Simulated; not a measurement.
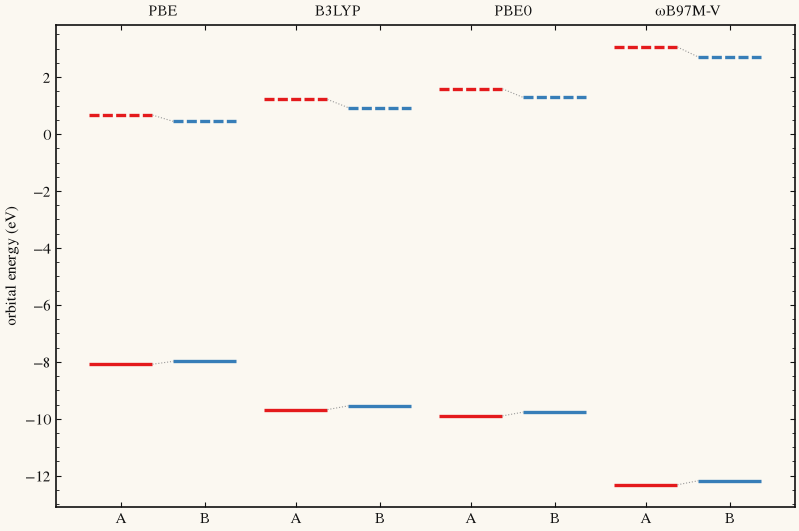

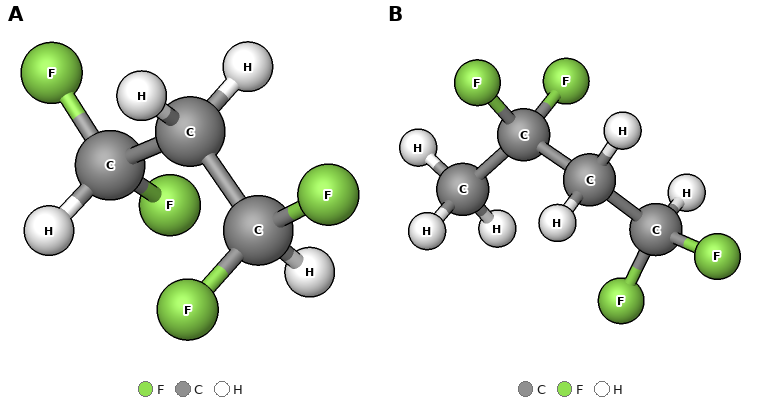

One change: A, C₃H₄F₄ (SMILES FC(F)CC(F)F), becomes B, C₄H₆F₄ (SMILES CC(F)(F)CC(F)F). H on C is replaced by CH₃. HOMO (solid) and LUMO (dashed) computed in def2-TZVPP at PBE0-D4/def2-TZVP geometries, both minima by their frequencies, gas phase. Empty levels above zero depend strongly on the basis.

What does the change do to HOMO and LUMO?

PBE: the HOMO rises by 0.10 eV, the LUMO falls by 0.22 eV, and the separation goes from 8.75 to 8.43 eV. B3LYP: the HOMO rises by 0.13 eV, the LUMO falls by 0.29 eV, and the separation goes from 10.90 to 10.47 eV. PBE0: the HOMO rises by 0.13 eV, the LUMO falls by 0.30 eV, and the separation goes from 11.49 to 11.05 eV. ωB97M-V: the HOMO rises by 0.14 eV, the LUMO falls by 0.35 eV, and the separation goes from 15.38 to 14.88 eV.

Do the functionals agree on the effect?

They agree on the direction for both levels; the HOMO shift lies between 0.10 and 0.14 eV and the LUMO shift between −0.35 and −0.22 eV, while the separations themselves differ by up to 6.6 eV between functionals.

Note: one conformer of each flexible molecule.
